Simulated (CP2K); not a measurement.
**C4H6S (SMILES C=C1CCS1): MNDOD**

Aim: the vertical ionisation energy of C4H6S at MNDOD, from 2 runs. The job is set up through an ASE script.

The results are computed with CP2K 2026.2.

2 further runs of the same task are left out: 2 set aside as unsound or not needed.

## (1) The system as given

C4H6S: 11 atoms, total charge 0, spin state singlet. SMILES: `C=C1CCS1`. The shape is that of a GFN2-xTB optimisation.

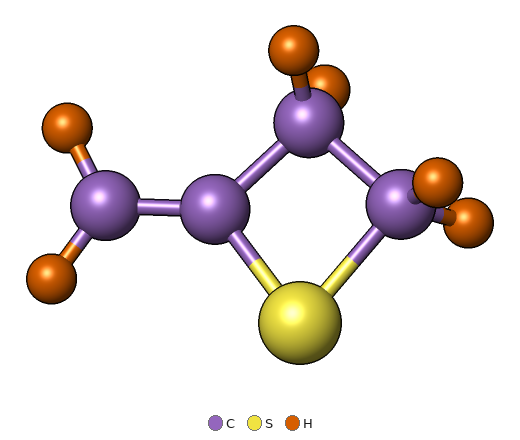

The structure, seen from a chosen angle (carbon purple, sulfur yellow, hydrogen orange).

## (2) Energy and gradient at MNDOD

The input, molecule.xyz:

```xyz
11

C     -0.558790     1.792780    -0.641140
C     -0.117760     0.710220    -0.030380
C     -0.074210    -0.740680    -0.409660
C      0.584180    -1.199770     0.894790
S      0.638230     0.510570     1.558410
H     -0.495890     2.764740    -0.186420
H     -0.999120     1.730600    -1.621720
H     -1.064170    -1.169450    -0.574270
H      0.532770    -0.931920    -1.296070
H      1.582350    -1.619390     0.788310
H     -0.027610    -1.847710     1.518150
```

The input, job.py:

```python
import numpy as np
from ase.io import read
from ase.calculators.cp2k import CP2K

atoms = read("molecule.xyz")
atoms.set_cell([18.6, 20.6, 19.2])
atoms.center()
inp = """
&FORCE_EVAL
  METHOD Quickstep
  &DFT
    CHARGE 0
    MULTIPLICITY 1
    &QS
      METHOD MNDOD
      EPS_DEFAULT 1.0E-10
      &SE
        &COULOMB
          CUTOFF [angstrom] 50
          RC_RANGE [angstrom] 0
        &END COULOMB
        &EXCHANGE
          CUTOFF [angstrom] 50
          RC_RANGE [angstrom] 0
        &END EXCHANGE
      &END SE
    &END QS
    &POISSON
      PERIODIC NONE
      POISSON_SOLVER ANALYTIC
    &END POISSON
    &SCF
      SCF_GUESS ATOMIC
      EPS_SCF 1.0E-06
      MAX_SCF 50
      &OT ON
        MINIMIZER DIIS
        PRECONDITIONER FULL_ALL
      &END OT
      &OUTER_SCF
        EPS_SCF 1.0E-06
        MAX_SCF 8
      &END OUTER_SCF
    &END SCF
    &PRINT
      &MOMENTS
        PERIODIC F
        REFERENCE COM
        MAX_MOMENT 1
      &END MOMENTS
      &MO_CUBES
        NLUMO 5
        NHOMO -1
        WRITE_CUBE F
      &END MO_CUBES
      &HIRSHFELD OFF
      &END HIRSHFELD
    &END PRINT
  &END DFT
  &SUBSYS
  &END SUBSYS
&END FORCE_EVAL
"""
calculator = CP2K(command="cp2k.psmp -s", label="mol", inp=inp, basis_set=None, basis_set_file=None, potential_file=None, pseudo_potential=None, xc=None, cutoff=None, max_scf=None, charge=None, uks=False,
            force_eval_method=None, print_level="LOW", poisson_solver=None, stress_tensor=False)
atoms.calc = calculator
e = atoms.get_potential_energy()
f = atoms.get_forces()
print(f"energy = {e:.6f} eV")
print("forces (eV/angstrom):")
for s, v in zip(atoms.get_chemical_symbols(), f):
    print(f"{s:2s} {v[0]:10.5f} {v[1]:10.5f} {v[2]:10.5f}")
```

On the command line:

```console
OMP_NUM_THREADS=1 python job.py
```

Output:

```text
energy = -783.983848 eV
forces (eV/angstrom):
C    -0.25825    0.54720   -0.37659
C     0.37641    0.13695    0.84964
C    -0.08859   -0.19325   -0.24435
C     0.35678    0.48392    0.90628
S     0.00050   -0.17526   -0.06180
H    -0.09390    0.70168    0.02247
H    -0.28048    0.27441   -0.52856
H    -0.65484   -0.38076   -0.19878
H     0.36090   -0.23155   -0.66290
H     0.68392   -0.49218   -0.10339
H    -0.40246   -0.67116    0.39798
```

mol.out:

```text
CP2K| version string:                                       CP2K version 2026.2
 CP2K| Input file name                                                   mol.inp

[... 22 lines left out ...]
 *** WARNING in qs_kind_types.F:2264 :: Information provided in the input ***
[... 86 lines left out ...]
  Heat of formation [kcal/mol]:                                27.95971657926688
[... 22 lines left out ...]
  *** SCF run converged in     5 steps ***
[... 11 lines left out ...]
  outer SCF iter =    2 RMS gradient =   0.53E-06 energy =        -28.8108775384
[... 3 lines left out ...]
 SE_DIPOLE| Moment [a.u.]           0.13239012       0.30101863       0.38572549
[... 3 lines left out ...]
 *** WARNING in qs_scf_post_se.F:140 :: Printing of MO cube files not ***
[... 28 lines left out ...]
 -------------------------------------------------------------------------------
```

It took 1.6 s on 1 thread of Intel Xeon 6975P-C (Granite Rapids), shared host; peak memory 0.18 GiB.

## (3) The doublet cation, same level

molecule.xyz is that of step 2.

The input, job.py:

```python
import numpy as np
from ase.io import read
from ase.calculators.cp2k import CP2K

atoms = read("molecule.xyz")
atoms.set_cell([18.6, 20.6, 19.2])
atoms.center()
inp = """
&FORCE_EVAL
   METHOD QS
   &DFT
      CHARGE 1
      MULTIPLICITY 2
      UKS T
      &QS
         METHOD MNDOD
         EPS_DEFAULT 1.0E-10
         &SE
            &COULOMB
               CUTOFF [angstrom] 50
               RC_RANGE [angstrom] 0
            &END COULOMB
            &EXCHANGE
               CUTOFF [angstrom] 50
               RC_RANGE [angstrom] 0
            &END EXCHANGE
         &END SE
      &END QS
      &POISSON
         PERIODIC NONE
         POISSON_SOLVER ANALYTIC
      &END POISSON
      &SCF
         SCF_GUESS ATOMIC
         EPS_SCF 1.0E-06
         MAX_SCF 150
         &DIAGONALIZATION
            ALGORITHM STANDARD
         &END DIAGONALIZATION
         &MIXING
            METHOD DIRECT_P_MIXING
            ALPHA 0.4
         &END MIXING
      &END SCF
      &PRINT
         &MOMENTS
            PERIODIC F
            REFERENCE COM
            MAX_MOMENT 1
         &END MOMENTS
         &MO ON
            ENERGIES T
            OCCUPATION_NUMBERS T
            NDIGITS 6
            &EACH
               QS_SCF 0
            &END EACH
            ADD_LAST NUMERIC
         &END MO
         &HIRSHFELD OFF
         &END HIRSHFELD
      &END PRINT
   &END DFT
   &SUBSYS
   &END SUBSYS
&END FORCE_EVAL
"""
calculator = CP2K(command="cp2k.psmp -s", label="qs", inp=inp, basis_set=None, basis_set_file=None, potential_file=None, pseudo_potential=None, xc=None, cutoff=None, max_scf=None, charge=None, uks=False,
            force_eval_method=None, print_level="LOW", poisson_solver=None, stress_tensor=False)
atoms.calc = calculator
e = atoms.get_potential_energy()
f = atoms.get_forces()
print(f"energy = {e:.6f} eV")
print("forces (eV/angstrom):")
for s, v in zip(atoms.get_chemical_symbols(), f):
    print(f"{s:2s} {v[0]:10.5f} {v[1]:10.5f} {v[2]:10.5f}")
```

On the command line:

```console
OMP_NUM_THREADS=1 python job.py
```

Output:

```text
energy = -775.961576 eV
forces (eV/angstrom):
C    -0.75059    1.68595   -1.08167
C     1.46672   -0.99919    2.86421
C    -0.18432   -0.38902   -0.51813
C     0.36410    0.80742    1.01887
S    -0.52320   -0.26743   -1.23255
H    -0.08548    0.83069    0.08227
H    -0.33304    0.24231   -0.65329
H    -0.66991   -0.38806   -0.19899
H     0.37209   -0.23509   -0.67534
H     0.78033   -0.54589   -0.08313
H    -0.43669   -0.74169    0.47774
```

qs.out:

```text
CP2K| version string:                                       CP2K version 2026.2
 CP2K| Input file name                                                    qs.inp

[... 16 lines left out ...]
 *** WARNING in qs_kind_types.F:2264 :: Information provided in the input ***
[... 5 lines left out ...]
 *** WARNING in qs_kind_types.F:2264 :: Information provided in the input ***
[... 90 lines left out ...]
  *** SCF run converged in    25 steps ***
[... 9 lines left out ...]
  Heat of formation [kcal/mol]:                               212.95686567035236
[... 24 lines left out ...]
 SE_DIPOLE| Moment [a.u.]          -0.14196064      -0.42692037      -0.45023090
[... 1 line left out ...]
 SE_DIPOLE| Derivative [a.u.]       0.00000000       0.00000000       0.00000000
[... 27 lines left out ...]
 -------------------------------------------------------------------------------
```

Run time: 1.2 s. Hardware: 1 thread of Intel Xeon 6975P-C (Granite Rapids), shared host; peak memory 0.19 GiB.

## (4) Results

Level: MNDOD.

```
                                          quantity           value
                       singlet C4H6S: total energy    -28.81088 Eh
                      singlet C4H6S: dipole moment          1.29 D
                  singlet C4H6S: heat of formation   28.0 kcal/mol
                      doublet cation: total energy    -28.51606 Eh
doublet cation: HOMO energy (highest over α and β)       -15.21 eV
                 doublet cation: heat of formation  213.0 kcal/mol
vertical ionisation energy (to the doublet cation)        8.022 eV
```

Removing an electron at fixed nuclei costs 8.02 eV (774 kJ/mol).
